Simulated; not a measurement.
# ReRu2: one candidate structure, part 2 of 3

Aim: relax ReRu2 from this start, MoSi2 (C11b) type (I4/mmm, No. 139), and see where it ends.

DFT PBE, scalar-relativistic, plane waves, PAW. The steps go on from the part before.

## Step 3: Coarse relaxation

Changes to input.yaml since step 2:

```diff
@@ -22 +22,6 @@
   eigenvalues: true
+relax:
+  adjacent_minimum: "off"
+  f_tol: 0.04
+  max_steps: 70
+  cell: { stress_tol: 0.4 }
```

The run is started by

```sh
> dft run input.yaml --threads 1 --pin off --max-ram 2560MiB --backend cpu --events-out ev --progress --plain --runs-dir out
```

The log of the run:

```text
Warning: RAYON_NUM_THREADS=1 ignored (pool sized by the plan → 1); use --threads N
basis.fft_grid_basis auto: the FFT boxes are laid along the combinations [[1, 0, 1], [0, 1, 1], [0, 0, 1]] of the cell's own vectors, 3.164, 3.164 and 4.480 Å long. The dense box has 24×24×30 points. Along the cell's own vectors, as sized, it would have 30×30×30, 1.56 times as many. Of the 16 symmetry operations that the crystal satisfies within crystal.symmetry.tolerance (time reversal apart; of a slab, those that keep its plane) the dense box along the cell's own vectors carries 16, and the one as laid loses 12 of those. basis.fft_grid_basis: typed keeps the cell's own vectors: state it where this run's energies or levels are differenced outside the engine with another run's, or held beside a run that keeps those vectors.
Engine: dft, aarch64-unknown-linux-gnu
Pseudopotentials: kind: paw
Pseudopotential: Re, paw, valence charge 15, recommended cutoff 420 eV (normal), Re.paw
Pseudopotential: Ru, paw, valence charge 16, recommended cutoff 420 eV (normal), Ru.paw
Functional definition: PBE
  parameter kappa = 0.804
  parameter beta = 0.06672455060314922
  exchange = pbe_x(kappa = kappa, mu = beta*pi^2/3)
  correlation = pbe_c(beta = beta)
Crystal: 3 atoms, lattice volume = 38.863 Å³
Basis set: ecut = 420 eV, 769 PW (Γ), FFT grids on a1+a3, a2+a3, a3, exchange–correlation on 48×48×60 points (8 copies of the dense FFT grid, shifted against one another)
Bands: 29, of which v1, the nominal top of the filled ones, is band 24 counted from 1 (23 counted from 0)
Symmetry: 16 space group operations
Space group: I4/mmm (ITA 139), of the structure as read, at distance tolerance 3.4e-5 Å
k-points: 59 of 512
Non-local potential: Re, projectors of the file, l = 0: 3, l = 1: 2, l = 2: 2, l = 3: 1
Non-local potential: Ru, projectors of the file, l = 0: 3, l = 1: 2, l = 2: 2, l = 3: 1
PAW form: soft (Blöchl's): semilocal exchange-correlation on the pseudo side does not see the compensation charge
PAW one-centre angular grid: Re, 590 points (default); XC on 64 Gauss nodes
PAW one-centre angular grid: Ru, 590 points (default); XC on 64 Gauss nodes
Initial density: superposition of atomic densities (neutral atoms: chi_scale 0, normalization atom), corrected by the library's trained network
Initial wavefunctions: pseudopotential atomic-orbital guess
Functional: x = pbe(κ = 0.804, μ = 0.2195149727645171), c = pbe(β = 0.06672455060314922)
SCF iter   1: F=—  HF=-22623.391339 eV  |F-HF|=—  |Δ(HF+E_count)|=         —  Δρ=6.47e-3  dr2=1.28e-2  ethr=1.77e-3  ⟨swp⟩=5.1  Hψ=6599  notcnv=0
preconditioner: auto → Kerker (q_TF=auto, 2.816 Å⁻¹)  [metal: Δε(μ)=0.012 eV  Ē_g=5.948 eV  σ=0.100 eV  W_gap=0.07  n_scr=14 (ndim 8)  ℏωp=28.6 eV  f_vac=0.000  D(μ)=5.30/eV (n_scr^D=78)]
SCF iter   2: F=—  HF=-22623.389598 eV  |F-HF|=—  |Δ(HF+E_count)|=   1.74e-3  Δρ=3.38e-3  dr2=3.70e-3  ethr=2.71e-5  ⟨swp⟩=1.9  Hψ=2678  notcnv=0
SCF iter   3: F=—  HF=-22623.389074 eV  |F-HF|=—  |Δ(HF+E_count)|=   5.24e-4  Δρ=4.76e-4  dr2=7.07e-5  ethr=7.87e-6  ⟨swp⟩=2.2  Hψ=2492  notcnv=0
SCF iter   4: F=—  HF=-22623.389060 eV  |F-HF|=—  |Δ(HF+E_count)|=   1.36e-5  Δρ=8.30e-5  dr2=2.13e-6  ethr=1.50e-7  ⟨swp⟩=2.2  Hψ=2472  notcnv=0
SCF iter   5: F=—  HF=-22623.389060 eV  |F-HF|=—  |Δ(HF+E_count)|=   2.38e-7  Δρ=2.61e-5  dr2=3.36e-7  ethr=4.53e-9  ⟨swp⟩=2.0  Hψ=2902  notcnv=0
SCF iter   6: F=-22623.389060 eV  HF=-22623.389060 eV  |F-HF|=2.76e-9  |Δ(HF+E_count)|=   2.40e-8  Δρ=5.23e-6  dr2=8.33e-9  ethr=2.13e-10  ⟨swp⟩=5.6  Hψ=5961  notcnv=0
SCF 1 converged in 6 iterations: F = -22623.389060 eV  dr2 = 8.33e-9
relax step   1: F+E_penalty+E_count = -22623.38905982 eV  Δ(F+E_penalty+E_count) = +0.000e0 eV  max|allowed force component| = 1.123e-1 eV/Å  Δτ_max = 0.0000 Å  P = +47.985 GPa  Ω = 38.863 Å³  (6 SCF iters, dr2 threshold 1.00e-7 eV, accepted)
Crystal: 3 atoms, lattice volume = 43.139 Å³
Basis set: ecut = 420 eV, 849 PW (Γ), FFT grids on a1+a3, a2+a3, a3, exchange–correlation on 48×48×60 points (8 copies of the dense FFT grid, shifted against one another)
Initial density: handed on by an earlier stage of this run
Initial wavefunctions: those handed on with the density
iter 1 solved again at ethr=9.11e-4 eV; its pass at ethr=3.10e-3 eV (dr2=4.28e-1 eV) is discarded
SCF iter   1: F=—  HF=-22624.121143 eV  |F-HF|=—  |Δ(HF+E_count)|=         —  Δρ=2.15e-2  dr2=4.28e-1  ethr=9.11e-4  ⟨swp⟩=1.0  Hψ=7902  notcnv=0
preconditioner: auto → Kerker (q_TF=auto, 2.768 Å⁻¹)  [metal: Δε(μ)=0.025 eV  Ē_g=5.203 eV  σ=0.100 eV  W_gap=0.14  n_scr=14 (ndim 8)  ℏωp=27.1 eV  f_vac=0.000  D(μ)=5.57/eV (n_scr^D=78)]
SCF iter   2: F=—  HF=-22624.093878 eV  |F-HF|=—  |Δ(HF+E_count)|=   2.73e-2  Δρ=1.11e-2  dr2=1.18e-1  ethr=9.10e-4  ⟨swp⟩=1.0  Hψ=1711  notcnv=0
SCF iter   3: F=—  HF=-22624.083360 eV  |F-HF|=—  |Δ(HF+E_count)|=   1.05e-2  Δρ=1.46e-3  dr2=1.04e-3  ethr=2.52e-4  ⟨swp⟩=1.1  Hψ=1715  notcnv=0
SCF iter   4: F=—  HF=-22624.083295 eV  |F-HF|=—  |Δ(HF+E_count)|=   6.53e-5  Δρ=3.00e-4  dr2=2.75e-5  ethr=2.22e-6  ⟨swp⟩=2.1  Hψ=2858  notcnv=0
SCF iter   5: F=—  HF=-22624.083295 eV  |F-HF|=—  |Δ(HF+E_count)|=   2.05e-8  Δρ=1.09e-4  dr2=8.81e-6  ethr=5.84e-8  ⟨swp⟩=2.2  Hψ=2620  notcnv=0
SCF iter   6: F=-22624.083294 eV  HF=-22624.083294 eV  |F-HF|=1.61e-7  |Δ(HF+E_count)|=   9.03e-7  Δρ=2.56e-5  dr2=2.59e-7  ethr=6.38e-10  ⟨swp⟩=3.5  Hψ=6613  notcnv=0
the search or the solves at the SCF's close seem to have found levels that the self-consistency loop had missed (the run counts 2). By its estimate they hold under 1e-12 electrons; where the run keeps them, the occupations were computed again with them
SCF 2 converged in 6 iterations: F = -22624.083294 eV  dr2 = 2.59e-7
relax step   2: F+E_penalty+E_count = -22624.08329395 eV  Δ(F+E_penalty+E_count) = -6.942e-1 eV  max|allowed force component| = 2.124e-1 eV/Å  Δτ_max = 0.0005 Å  P = +4.017 GPa  Ω = 43.139 Å³  energy of the carried Pulay correction = -3.427e-3 eV  (6 SCF iters, dr2 threshold 3.00e-7 eV, accepted)
Crystal: 3 atoms, lattice volume = 43.494 Å³
iter 1 solved again at ethr=3.43e-6 eV; its pass at ethr=3.10e-3 eV (dr2=1.61e-3 eV) is discarded
SCF iter   1: F=—  HF=-22624.113827 eV  |F-HF|=—  |Δ(HF+E_count)|=         —  Δρ=3.09e-3  dr2=1.73e-3  ethr=3.43e-6  ⟨swp⟩=2.0  Hψ=9126  notcnv=0
preconditioner: auto → Kerker (q_TF=auto, 2.764 Å⁻¹)  [metal: Δε(μ)=0.006 eV  Ē_g=5.109 eV  σ=0.100 eV  W_gap=0.03  n_scr=14 (ndim 8)  ℏωp=27.0 eV  f_vac=0.000  D(μ)=6.73/eV (n_scr^D=102)]
SCF iter   2: F=—  HF=-22624.113553 eV  |F-HF|=—  |Δ(HF+E_count)|=   2.75e-4  Δρ=1.48e-3  dr2=4.91e-4  ethr=3.43e-6  ⟨swp⟩=1.0  Hψ=1711  notcnv=0
SCF iter   3: F=—  HF=-22624.113467 eV  |F-HF|=—  |Δ(HF+E_count)|=   8.59e-5  Δρ=2.33e-4  dr2=1.70e-5  ethr=1.05e-6  ⟨swp⟩=1.7  Hψ=1974  notcnv=0
SCF iter   4: F=—  HF=-22624.113476 eV  |F-HF|=—  |Δ(HF+E_count)|=   8.76e-6  Δρ=4.86e-5  dr2=7.93e-7  ethr=3.63e-8  ⟨swp⟩=2.3  Hψ=2289  notcnv=0
iter 5 did not close the SCF: its close was put off for the readings that it lacked (scf_convergence_deferred on its scf_iter line)
SCF iter   5: F=-22624.113476 eV  HF=-22624.113476 eV  |F-HF|=5.61e-9  |Δ(HF+E_count)|=   8.57e-8  Δρ=7.19e-6  dr2=1.77e-8  ethr=1.69e-9  ⟨swp⟩=2.2  Hψ=2327  notcnv=0
SCF iter   6: F=-22624.113476 eV  HF=-22624.113476 eV  |F-HF|=3.46e-10  |Δ(HF+E_count)|=   1.37e-9  Δρ=1.57e-6  dr2=9.36e-10  ethr=3.76e-11  ⟨swp⟩=1.8  Hψ=5058  notcnv=0
SCF 3 converged in 6 iterations: F = -22624.113476 eV  dr2 = 9.36e-10
relax step   3: F+E_penalty+E_count = -22624.11347573 eV  Δ(F+E_penalty+E_count) = -3.018e-2 eV  max|allowed force component| = 2.689e-1 eV/Å  Δτ_max = 0.0036 Å  P = +0.889 GPa  Ω = 43.494 Å³  energy of the carried Pulay correction = -3.696e-3 eV  (6 SCF iters, dr2 threshold 3.00e-7 eV, accepted)
Crystal: 3 atoms, lattice volume = 43.577 Å³
iter 1 solved again at ethr=7.94e-6 eV; its pass at ethr=3.10e-3 eV (dr2=3.73e-3 eV) is discarded
SCF iter   1: F=—  HF=-22624.126629 eV  |F-HF|=—  |Δ(HF+E_count)|=         —  Δρ=4.18e-3  dr2=3.85e-3  ethr=7.94e-6  ⟨swp⟩=1.7  Hψ=8031  notcnv=0
preconditioner: auto → Kerker (q_TF=auto, 2.763 Å⁻¹)  [metal: Δε(μ)=0.015 eV  Ē_g=5.091 eV  σ=0.100 eV  W_gap=0.08  n_scr=14 (ndim 8)  ℏωp=27.0 eV  f_vac=0.000  D(μ)=6.81/eV (n_scr^D=110)]
SCF iter   2: F=—  HF=-22624.126110 eV  |F-HF|=—  |Δ(HF+E_count)|=   5.19e-4  Δρ=1.98e-3  dr2=1.11e-3  ethr=7.94e-6  ⟨swp⟩=1.0  Hψ=1711  notcnv=0
SCF iter   3: F=—  HF=-22624.125918 eV  |F-HF|=—  |Δ(HF+E_count)|=   1.92e-4  Δρ=3.54e-4  dr2=7.57e-5  ethr=2.36e-6  ⟨swp⟩=1.2  Hψ=1730  notcnv=0
SCF iter   4: F=—  HF=-22624.125910 eV  |F-HF|=—  |Δ(HF+E_count)|=   8.72e-6  Δρ=8.30e-5  dr2=2.84e-6  ethr=1.61e-7  ⟨swp⟩=2.3  Hψ=2544  notcnv=0
iter 5 did not close the SCF: its close was put off for the readings that it lacked (scf_convergence_deferred on its scf_iter line)
SCF iter   5: F=-22624.125909 eV  HF=-22624.125909 eV  |F-HF|=7.42e-8  |Δ(HF+E_count)|=   5.70e-7  Δρ=1.60e-5  dr2=1.22e-7  ethr=6.04e-9  ⟨swp⟩=2.0  Hψ=2614  notcnv=0
SCF iter   6: F=-22624.125909 eV  HF=-22624.125909 eV  |F-HF|=8.73e-11  |Δ(HF+E_count)|=   9.60e-9  Δρ=4.17e-6  dr2=3.73e-9  ethr=2.60e-10  ⟨swp⟩=2.0  Hψ=5742  notcnv=0
SCF 4 converged in 6 iterations: F = -22624.125909 eV  dr2 = 3.73e-9
relax step   4: F+E_penalty+E_count = -22624.12590917 eV  Δ(F+E_penalty+E_count) = -1.243e-2 eV  max|allowed force component| = 1.431e-1 eV/Å  Δτ_max = 0.0143 Å  P = +0.252 GPa  Ω = 43.577 Å³  energy of the carried Pulay correction = -3.759e-3 eV  (6 SCF iters, dr2 threshold 3.00e-7 eV, accepted)
Crystal: 3 atoms, lattice volume = 43.646 Å³
Basis set: ecut = 420 eV, 851 PW (Γ), FFT grids on a1+a3, a2+a3, a3, exchange–correlation on 48×48×60 points (8 copies of the dense FFT grid, shifted against one another)
iter 1 solved again at ethr=2.04e-6 eV; its pass at ethr=3.10e-3 eV (dr2=9.60e-4 eV) is discarded
SCF iter   1: F=—  HF=-22624.128040 eV  |F-HF|=—  |Δ(HF+E_count)|=         —  Δρ=2.09e-3  dr2=8.90e-4  ethr=2.04e-6  ⟨swp⟩=2.0  Hψ=7440  notcnv=0
preconditioner: auto → Kerker (q_TF=auto, 2.762 Å⁻¹)  [metal: Δε(μ)=0.008 eV  Ē_g=5.088 eV  σ=0.100 eV  W_gap=0.04  n_scr=14 (ndim 8)  ℏωp=27.0 eV  f_vac=0.000  D(μ)=6.58/eV (n_scr^D=102)]
SCF iter   2: F=—  HF=-22624.127908 eV  |F-HF|=—  |Δ(HF+E_count)|=   1.33e-4  Δρ=1.09e-3  dr2=2.97e-4  ethr=1.89e-6  ⟨swp⟩=1.0  Hψ=1711  notcnv=0
SCF iter   3: F=—  HF=-22624.127838 eV  |F-HF|=—  |Δ(HF+E_count)|=   6.92e-5  Δρ=1.77e-4  dr2=2.18e-5  ethr=6.31e-7  ⟨swp⟩=2.4  Hψ=3007  notcnv=0
SCF iter   4: F=—  HF=-22624.127834 eV  |F-HF|=—  |Δ(HF+E_count)|=   4.44e-6  Δρ=4.63e-5  dr2=6.93e-7  ethr=4.63e-8  ⟨swp⟩=2.0  Hψ=2241  notcnv=0
iter 5 did not close the SCF: its close was put off for the readings that it lacked (scf_convergence_deferred on its scf_iter line)
SCF iter   5: F=-22624.127834 eV  HF=-22624.127834 eV  |F-HF|=1.95e-8  |Δ(HF+E_count)|=   1.22e-7  Δρ=9.32e-6  dr2=3.21e-8  ethr=1.47e-9  ⟨swp⟩=2.0  Hψ=2388  notcnv=0
SCF iter   6: F=-22624.127834 eV  HF=-22624.127834 eV  |F-HF|=1.89e-10  |Δ(HF+E_count)|=   2.94e-9  Δρ=1.60e-6  dr2=9.79e-10  ethr=6.82e-11  ⟨swp⟩=1.9  Hψ=5171  notcnv=0
SCF 5 converged in 6 iterations: F = -22624.127834 eV  dr2 = 9.79e-10
relax step   5: F+E_penalty+E_count = -22624.12783390 eV  Δ(F+E_penalty+E_count) = -1.925e-3 eV  max|allowed force component| = 1.510e-2 eV/Å  Δτ_max = 0.0114 Å  P = +0.051 GPa  Ω = 43.646 Å³  energy of the carried Pulay correction = -3.810e-3 eV  (6 SCF iters, dr2 threshold 3.00e-7 eV, accepted)
Crystal: 3 atoms, lattice volume = 43.657 Å³
iter 1 solved again at ethr=1.59e-7 eV; its pass at ethr=3.10e-3 eV (dr2=7.46e-5 eV) is discarded
SCF iter   1: F=—  HF=-22624.127982 eV  |F-HF|=—  |Δ(HF+E_count)|=         —  Δρ=5.76e-4  dr2=4.77e-5  ethr=1.59e-7  ⟨swp⟩=2.6  Hψ=7386  notcnv=0
preconditioner: auto → Kerker (q_TF=auto, 2.762 Å⁻¹)  [metal: Δε(μ)=0.003 eV  Ē_g=5.087 eV  σ=0.100 eV  W_gap=0.02  n_scr=14 (ndim 8)  ℏωp=27.0 eV  f_vac=0.000  D(μ)=6.55/eV (n_scr^D=102)]
SCF iter   2: F=—  HF=-22624.127966 eV  |F-HF|=—  |Δ(HF+E_count)|=   1.60e-5  Δρ=2.53e-4  dr2=1.08e-5  ethr=1.01e-7  ⟨swp⟩=1.0  Hψ=1711  notcnv=0
SCF iter   3: F=—  HF=-22624.127964 eV  |F-HF|=—  |Δ(HF+E_count)|=   1.98e-6  Δρ=4.21e-5  dr2=6.86e-7  ethr=2.30e-8  ⟨swp⟩=1.2  Hψ=1727  notcnv=0
iter 4 did not close the SCF: its close was put off for the readings that it lacked (scf_convergence_deferred on its scf_iter line)
SCF iter   4: F=-22624.127964 eV  HF=-22624.127964 eV  |F-HF|=2.73e-8  |Δ(HF+E_count)|=   1.64e-7  Δρ=9.49e-6  dr2=4.22e-8  ethr=1.46e-9  ⟨swp⟩=2.1  Hψ=2841  notcnv=0
iter 5 did not close the SCF: its close was put off for the readings that it lacked (scf_convergence_deferred on its scf_iter line)
SCF iter   5: F=-22624.127964 eV  HF=-22624.127964 eV  |F-HF|=3.91e-9  |Δ(HF+E_count)|=   1.15e-8  Δρ=2.79e-6  dr2=5.05e-9  ethr=8.98e-11  ⟨swp⟩=2.0  Hψ=2533  notcnv=0
SCF iter   6: F=-22624.127964 eV  HF=-22624.127964 eV  |F-HF|=2.69e-10  |Δ(HF+E_count)|=  4.51e-10  Δρ=8.27e-7  dr2=3.20e-10  ethr=1.07e-11  ⟨swp⟩=1.7  Hψ=4416  notcnv=0
SCF 6 converged in 6 iterations: F = -22624.127964 eV  dr2 = 3.20e-10
relax step   6: F+E_penalty+E_count = -22624.12796388 eV  Δ(F+E_penalty+E_count) = -1.300e-4 eV  max|allowed force component| = 2.255e-3 eV/Å  Δτ_max = 0.0006 Å  P = -0.046 GPa  Ω = 43.657 Å³  energy of the carried Pulay correction = -3.818e-3 eV  (6 SCF iters, dr2 threshold 3.00e-7 eV, accepted)
Basis set: ecut = 420 eV, 851 PW (Γ), FFT grids on a1+a3, a2+a3, a3, exchange–correlation on 48×48×64 points (8 copies of the dense FFT grid, shifted against one another)
Initial wavefunctions: pseudopotential atomic-orbital guess (no wavefunctions were taken with the density)
iter 1 solved again at ethr=8.76e-8 eV; its pass at ethr=3.10e-3 eV (dr2=4.12e-5 eV) is discarded
SCF iter   1: F=—  HF=-22624.132635 eV  |F-HF|=—  |Δ(HF+E_count)|=         —  Δρ=6.86e-4  dr2=9.34e-6  ethr=8.76e-8  ⟨swp⟩=3.0  Hψ=10908  notcnv=0
preconditioner: auto → Kerker (q_TF=auto, 2.762 Å⁻¹)  [metal: Δε(μ)=0.002 eV  Ē_g=5.087 eV  σ=0.100 eV  W_gap=0.01  n_scr=14 (ndim 8)  ℏωp=27.0 eV  f_vac=0.000  D(μ)=6.55/eV (n_scr^D=102)]
SCF iter   2: F=—  HF=-22624.132812 eV  |F-HF|=—  |Δ(HF+E_count)|=   1.76e-4  Δρ=3.55e-4  dr2=2.65e-6  ethr=1.99e-8  ⟨swp⟩=1.0  Hψ=1711  notcnv=0
SCF iter   3: F=—  HF=-22624.132870 eV  |F-HF|=—  |Δ(HF+E_count)|=   5.80e-5  Δρ=1.45e-5  dr2=2.27e-8  ethr=5.65e-9  ⟨swp⟩=2.1  Hψ=2761  notcnv=0
SCF iter   4: F=—  HF=-22624.132870 eV  |F-HF|=—  |Δ(HF+E_count)|=   3.06e-8  Δρ=3.76e-6  dr2=2.44e-9  ethr=4.82e-11  ⟨swp⟩=1.6  Hψ=1887  notcnv=0
iter 5 did not close the SCF: its close was put off for the readings that it lacked (scf_convergence_deferred on its scf_iter line)
SCF iter   5: F=-22624.132870 eV  HF=-22624.132870 eV  |F-HF|=2.91e-11  |Δ(HF+E_count)|=  7.82e-10  Δρ=4.36e-7  dr2=7.43e-11  ethr=5.19e-12  ⟨swp⟩=2.0  Hψ=3018  notcnv=0
SCF iter   6: F=-22624.132870 eV  HF=-22624.132870 eV  |F-HF|=7.28e-12  |Δ(HF+E_count)|=  1.46e-11  Δρ=8.86e-8  dr2=2.22e-12  ethr=1.00e-12  ⟨swp⟩=2.0  Hψ=4917  notcnv=0
SCF 7 converged in 6 iterations: F = -22624.132870 eV  dr2 = 2.22e-12
relax step   7: F+E_penalty+E_count = -22624.13286985 eV  Δ(F+E_penalty+E_count) = -4.906e-3 eV  max|allowed force component| = 2.729e-3 eV/Å  Δτ_max = 0.0000 Å  P = +0.078 GPa  Ω = 43.657 Å³  stress off target by 3.71e-1 GPa  SCF on the basis re-selected at this cell (its energy is not comparable with the rows above)  (6 SCF iters)
basis re-selected at this cell: Δ(F+E_penalty+E_count) = -4.906e-3 eV, ΔP = +0.124 GPa vs the last step (what re-selecting the basis moved, of the pressure what is left beyond the Pulay correction that the steps carried, after the strain that the cell walked since its last selection, with what the two solves' SCF thresholds leave and, on support functions, any second-order correction that the steps lacked; it is no measure of the basis error at this ecutwfc). The dense FFT grid was sized anew with the basis: this SCF ran on 24×24×32 points, the steps before it on 24×24×30, so part of this shift can come from that change (see relax.cell in the input reference). This SCF's stress stands 3.71e-1 GPa from its target on what of the cell is left free (relax.cell.stress_tol is 4.00e-1 GPa) and its largest allowed force component is 2.73e-3 eV/Å (relax.f_tol is 4.00e-2 eV/Å): within both
SCF converged after 6 iterations
Free energy (F): -22624.132870 eV
Harris-Foulkes:  -22624.132870 eV  (|F-HF|=7.28e-12)
Internal energy: -22624.100136 eV  (E = F + TS)
E sigma→0 (E₀):  -22624.116503 eV
Entropy (-TS):   -0.032734 eV (-10.911 meV/atom)
Fermi energy:    22.832475 eV
--- Per-component energies (eV) ---
  E_band       = -222.311851
  E_kinetic    = 1567.424092
  E_local      = -3430.583427  (includes V_loc(G=0)·N_el)
  E_nonlocal   = 736.974566
  E_hartree    = 1136.096842
  E_xc         = -783.648875
  E_vxc        = -780.645404  (∫ρ·V_xc dr)
  E_paw        = -15581.119388  (= ΣΔE_a)
  E_vpaw       = -587.674875  (= ΣTr[D̂ρ^β])
  E_aug_tail   = -0.000460  (compensation charges beyond the density's cutoff)
  E_ewald      = -6269.243486
  E_smearing   = -0.032734  (= −TS)
  E_closure    = -0.000000  (closes the sum)
  Σ components = -22624.132870   (vs F -22624.132870, Δ=0.00e0)
--- Forces (eV/Å), atoms counted from 1 ---
  atom   1  Re    -0.00000000     0.00000000     0.00000000
  atom   2  Ru     0.00000000    -0.00000000     0.00272947
  atom   3  Ru    -0.00000000    -0.00000000    -0.00272947
  max |Σ_I F_I| component: 1.91e-17 eV/Å
--- Stress (GPa, compression-positive) ---
       -0.068949       0.000000       0.000000
        0.000000      -0.068949      -0.000000
        0.000000       0.000000       0.370761
  P = ⅓ Tr σ = 0.0776 GPa (0.776 kbar)
--- Band table (eV; the first three rows and the last of 59) ---
  k-point 0: bands = ["-57.6692", "-50.0530", "-49.9310", "-20.2369", "-20.0977", "-20.0977", "-20.0412", "-20.0412", "-19.9493", "-19.3568", "-19.3568", "-19.2061", "14.0693", "17.5582", "18.3010", "18.6102", "18.7742", "19.2852", "20.9051", "20.9051", "21.2020", "21.2020", "21.8307", "21.9593", "21.9593", "22.8948", "23.8942", "24.4571", "28.9560"]
  k-point 1: bands = ["-57.6678", "-50.0448", "-49.9365", "-20.3092", "-20.1789", "-20.1166", "-20.0642", "-19.9319", "-19.8326", "-19.4534", "-19.3551", "-19.2154", "14.6776", "17.7979", "18.4127", "18.5485", "18.7741", "19.3812", "20.3139", "20.3965", "20.7117", "21.4772", "21.4867", "21.5953", "22.2356", "23.7667", "24.2850", "25.1191", "29.7354"]
  k-point 2: bands = ["-57.6643", "-50.0248", "-49.9498", "-20.3030", "-20.1781", "-20.1622", "-20.1211", "-20.0470", "-19.7529", "-19.4832", "-19.3492", "-19.2373", "16.0078", "17.9724", "18.3099", "18.4446", "18.8091", "19.7723", "19.9185", "19.9944", "20.2489", "21.3828", "22.1543", "22.7594", "22.7754", "23.5828", "24.6090", "24.8417", "30.8344"]
  k-point 58: bands = ["-57.6690", "-50.0283", "-49.9568", "-20.2661", "-20.2661", "-20.0247", "-19.9807", "-19.8301", "-19.8301", "-19.3969", "-19.3964", "-19.3964", "16.0217", "16.4027", "16.7509", "17.3376", "19.9580", "19.9580", "20.4021", "20.4833", "20.4833", "20.6712", "21.1536", "22.0777", "23.8613", "24.7605", "25.1211", "25.1211", "25.6842"]
--- Relaxed structure (6 steps of the walk, 6 accepted, 1 SCFs on fresh bases) ---
  F+E_penalty+E_count = -22624.13286985 eV   max|allowed force component| = 2.729e-3 eV/Å   (the final SCF, on the basis selected at the relaxed cell)
  cell:  # Å, volume = 43.6567 Å³
    - [-1.6109533366302908, 1.6109533366302908, 4.2055702642160515]
    - [1.6109533366302908, -1.6109533366302908, 4.2055702642160515]
    - [1.6109533366302908, 1.6109533366302908, -4.2055702642160515]
  atoms:
    - { symbol: Re, position: [-1.862283253652718e-20, -1.8622832536528278e-20, -1.110729077362748e-33] }
    - { symbol: Ru, position: [0.6610783117629826, 0.6610783117629826, -1.8279771654627859e-34] }
    - { symbol: Ru, position: [0.33892168823701724, 0.33892168823701724, 2.661133517830543e-34] }
```

Run time: 39 s. Hardware: 1 thread of Arm Neoverse N1, shared host; peak memory 0.36 GiB.

Relaxation path:

```csv
step,energy from step 1 (eV/cell),largest force component (eV/Å),pressure (GPa),volume (Å³)
1,0.0000,0.1123,47.98,38.86
2,-0.6942,0.2124,4.02,43.14
3,-0.7244,0.2689,0.89,43.49
4,-0.7368,0.1431,0.25,43.58
5,-0.7388,0.0151,0.05,43.65
6,-0.7389,0.0023,-0.05,43.66
7,-0.7438,0.0027,0.08,43.66
```

Step 1 is the start. Step 7 repeats the geometry before it on a plane-wave basis chosen anew for that cell, so its energy need not be comparable with the rows above.

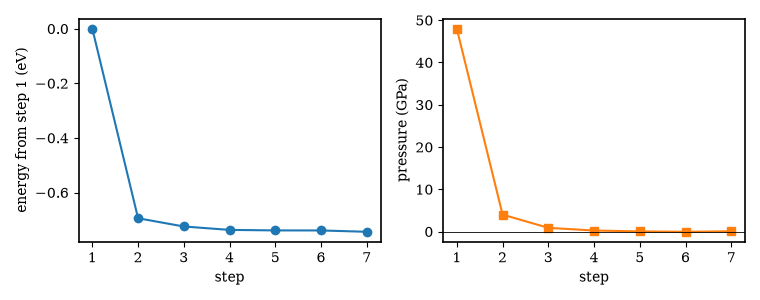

Energy and pressure along the relaxation.

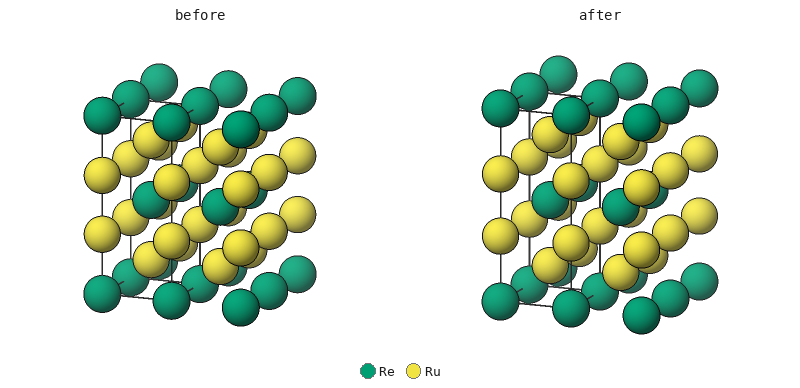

The structure before (left) and after (right) the relaxation, drawn at the same scale.

Lengths and angles in the start's conventional setting:

|  | before | after | change |
| --- | --- | --- | --- |
| a (Å) | 3.164 | 3.222 | +1.8 % |
| b (Å) | 3.164 | 3.222 | +1.8 % |
| c (Å) | 7.763 | 8.411 | +8.4 % |
| volume (Å³/atom) | 12.95 | 14.55 | +12.3 % |
| shortest distance (Å) | 2.562 | 2.651 | +3.5 % |
| space group (0.01 Å) | I4/mmm | I4/mmm | same |

The run keeps the 16 symmetry operations of the start, so it could not have lowered the symmetry.

(Part 2 of 3 ends here.)
